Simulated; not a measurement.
Consider ZrPbI6.

```
CELL_PARAMETERS angstrom
9.64050 0.00000 0.00000
-4.82025 8.34892 0.00000
0.00000 0.00000 12.13120
ATOMIC_POSITIONS crystal
Zr 0.33333 0.66667 0.16667
Zr 0.00000 0.00000 0.50000
Zr 0.66667 0.33333 0.83333
Pb 0.00000 0.00000 0.00000
Pb 0.66667 0.33333 0.33333
Pb 0.33333 0.66667 0.66667
I 0.72557 0.86278 0.18263
I 0.39223 0.19612 0.51596
I 0.05890 0.52945 0.84930
I 0.13722 0.86278 0.18263
I 0.80388 0.19612 0.51596
I 0.47055 0.52945 0.84930
I 0.13722 0.27443 0.18263
I 0.80388 0.60777 0.51596
I 0.47055 0.94110 0.84930
I 0.94110 0.47055 0.15070
I 0.60777 0.80388 0.48404
I 0.27443 0.13722 0.81737
I 0.52945 0.47055 0.15070
I 0.19612 0.80388 0.48404
I 0.86278 0.13722 0.81737
I 0.52945 0.05890 0.15070
I 0.19612 0.39223 0.48404
I 0.86278 0.72557 0.81737
```

Space group R-3m; a cell that goes back to a database of computed crystals (as listed there, or changed since), not necessarily the ambient phase; started from the LaAlH6-166 prototype, which need not be the ambient phase; the SCF solution may not be the lowest one.

Level of theory: DFT, r2SCAN+rVV10, plane waves, PAW.

Q: What can the converged valence pseudo-density and electron localisation function tell about the bonding?

A: Pb–I (3.19 Å): the density is about 0.21 e/Å³ at the midpoint; the ELF is about 0.30 at the midpoint and 0.20 at its lowest between the atoms.
Zr–I (3.28 Å): ρ is about 0.2 e/Å³ halfway, with its minimum of 0.18 e/Å³ about 1.5 Å from Zr; the ELF peaks at about 0.80 in the valence shell of I, 1.3 Å from its nucleus, and drops to about 0.15 between the two atoms; no shared electron pair shows on this line.

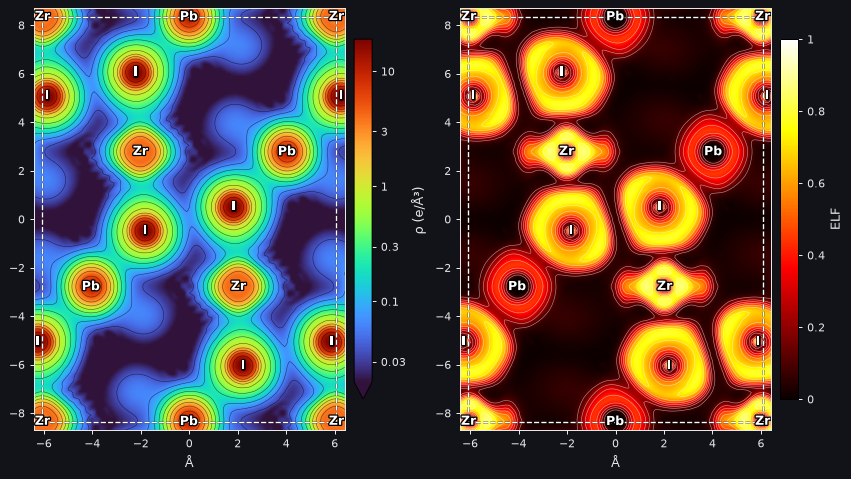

Computed valence pseudo-density and electron localisation function on the (110) plane of the conventional cell, in this order. 

In a PAW calculation such maps are meaningful between the atoms, not at the nuclei.

Run time: the r2SCAN+rVV10 relaxation behind this (8 atoms in its input) took 5.5 min of wall time on 4 threads of Arm Neoverse V1, with a peak memory of 2.4 GiB. Command: `dft run input.yaml --threads 4 --pin off --max-ram 4608MiB --backend cpu --events-out ev --progress --plain --runs-dir out`. The host was shared, and the program was a development build.
